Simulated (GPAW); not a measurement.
# 1T-SnO2 monolayer: dipole along the normal against field, fitted and tested on a withheld row

System: 1T-SnO2 monolayer, 2 O and 1 Sn in the cell. Cell as run: a = 3.181, b = 3.181, c = 16.058 Å, angles 90.0, 90.0, 120.0°, 3 atoms. From the study “1T-SnO2 monolayer in an electric field”.

Method: GPAW, PAW setups; layer in a repeated cell with vacuum, relaxation of atoms and in-plane cell; induced dipole against applied field (GPAW 26.7.0). Settings shared by all rows: cutoff 500 eV. The levels nearest the Fermi level on the mesh lie 2.87 eV apart, so the slab is gapped there: the smearing puts the Fermi level inside the gap, and from either face the ionisation energy is the work function plus 1.1 eV. Both are Kohn-Sham levels on the mesh, and semilocal gaps are too small, so the affinity tends to come out too large and the ionisation energy too small. The layer's cell and atoms come from the relaxation; spin-orbit coupling and temperature are left out.

Computed values, one withheld:

```
field (V/Å)  dipole along the normal (e·Å)
       -0.2                              ?
       -0.1                       -0.01457
      -0.05                       -0.00728
          0                        0.00030
       0.05                        0.00728
        0.1                        0.01457
        0.2                        0.02913
        0.3                        0.04371
```

**Question.** Fit the rows given and predict the dipole along the normal at field = -0.2 V/Å.

**Law.** In a weak field the induced dipole is proportional to the field, so the points should lie on a straight line whose intercept is the permanent dipole. In symbols, p = c0 + c1 F, with dipole along the normal in e·Å.

**Fit.** Least squares on 7 rows: the means are 0.0714286 for F and 0.0104486 for the value; the sums about the means are Sxx = 0.119286 and Sxy = 0.0173567. So c1 = Sxy/Sxx = 0.145505 and c0 = 0.0104486 − c1 × 0.0714286 = 5.5329e-5.

```
field (V/Å)  computed        fit  computed − fit
       -0.1  -0.01457  -0.014495       -0.000075
      -0.05  -0.00728  -0.007220       -0.000060
          0   0.00030   0.000055        0.000245
       0.05   0.00728   0.007331       -0.000051
        0.1   0.01457   0.014606       -0.000036
        0.2   0.02913   0.029156       -0.000026
        0.3   0.04371   0.043707        0.000003
```

The slope, 0.146 e Å²/V, is the response of the cell; times 14.40 eV Å it is a polarisability volume α of 2.1 Å³. Over the cell's area of 8.762 Å², 4πα/A = 3 Å, which in a slab model is d (1 − 1/ε).

**Prediction.** At field = -0.2 V/Å the law predicts -0.029046 e·Å. The computed value is -0.02913 e·Å, 0.000084 below the prediction (0.3 % of it). The row lies beyond the fitted rows, so this is an extrapolation. The miss is about equal to the rms residual of the fit, 0.000103.

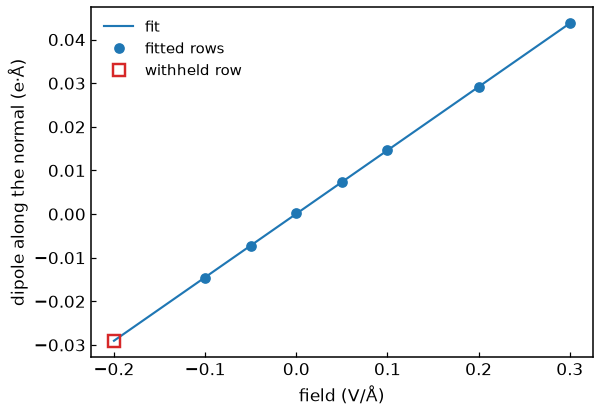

The rows, the fitted law and the withheld row.

Wall times in the study that this comes from, which may hold more runs than are used here (GPAW, whole script, PBE, SnO2, 3 atoms, k-mesh 12×12, cutoff 500 eV): 8 runs, 28 to 95 s each, on 1 thread of Arm Neoverse V2, shared host.

[Logs are printed without paths, hosts, clocks, repeated set-up lines and the standing remarks that a program may print on its own settings, such as how far it seeks lower states.]

[Hosts, paths, dates, database ids (printed as entryN), source tags and the programs' standing remarks are cut or masked in the printed files.]
